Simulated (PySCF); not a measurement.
## Electronic structure of C$_{3}$H$_{12}$AlAsS in real space

Input file:

```
{"job": {"kind": "uv", "xc": "CAM-B3LYP", "basis": "def2-SVPD", "nstates": 8, "ntriplets": 3}, "charge": 0, "multiplicity": 1}
C     -2.900933     0.123751    -0.253776
C     -2.387647    -1.222370     0.208518
S     -0.702238    -1.118331     0.941552
Al    -0.151820     0.884105     0.203580
As     2.356121     0.934792     0.958731
C      2.960738    -0.665077     0.007433
H     -3.890139     0.024612    -0.699861
H     -2.956093     0.817068     0.587949
H     -2.221581     0.554696    -1.000568
H     -2.333322    -1.931341    -0.616911
H     -3.028078    -1.638575     0.985665
H      0.359181     0.963515    -1.276513
H     -0.702962     2.157082     0.888151
H      2.848145     1.935740    -0.035042
H      3.581610     1.123856     1.808005
H      2.981240    -1.508011     0.700049
H      2.231888    -0.890855    -0.775260
H      3.947132    -0.538339    -0.437637
```

Command:

```sh
OMP_NUM_THREADS=1 python probes_run.py task.json out
```

Geometry: GFN2-xTB.

All numbers below come from PySCF, CAM-B3LYP/def2-SVPD, SCF density, gas phase.

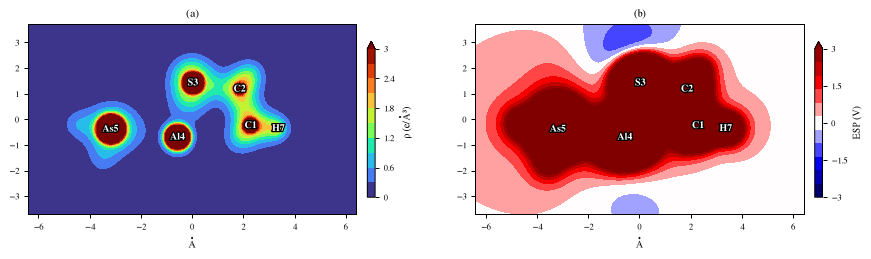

Figure 1. (a) total electron density; (b) molecular electrostatic potential on the plane of atoms S3, Al4 and As5.

Describe what can be read from this map.

Answer.
- Atoms in the plane: C, S, Al, As and H.
- C–C (1.51 Å): ρ is about 1.7 e/Å³ halfway.
- C–S (1.84 Å): ρ at the midpoint is about 1.2 e/Å³.
- Al–S (2.20 Å): ρ is about 0.67 e/Å³ halfway.
- Al–As (2.62 Å): ρ at the midpoint is about 0.32 e/Å³, with its minimum of 0.2 e/Å³ about 0.9 Å from Al.
- C–H (1.09 Å): ρ at the midpoint is about 2 e/Å³.
- In this plane, outside the dense part of the molecule, the potential is most negative (−1.2 V) near S3.

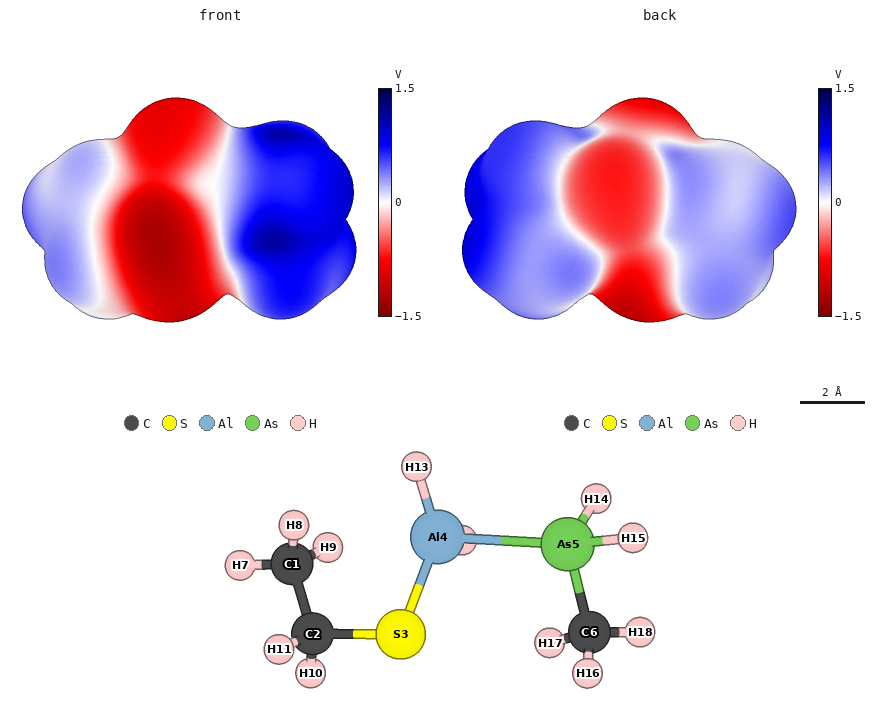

Figure 2. The electrostatic potential painted on the density surface at 0.001 e/bohr³, seen from the front and from behind; the colour scale runs from red (negative) to blue (positive). The bare structure is drawn below in the same view.

Describe the electrostatic potential map.

Answer. The most negative region (about −1.2 V, or −28 kcal/mol for a unit charge) lies over S3, the most positive (about +1.1 V, or +25 kcal/mol for a unit charge) over As5.

What dipole moment does the calculation give?

Answer. Its dipole moment is 2.15 D.

Run time: the TDDFT CAM-B3LYP/def2-SVPD run behind this (18 atoms in its input) took 96 s (wall time) on one thread of Arm Neoverse V1, with a peak memory of 1.2 GiB. The host was shared, so the time is rough.
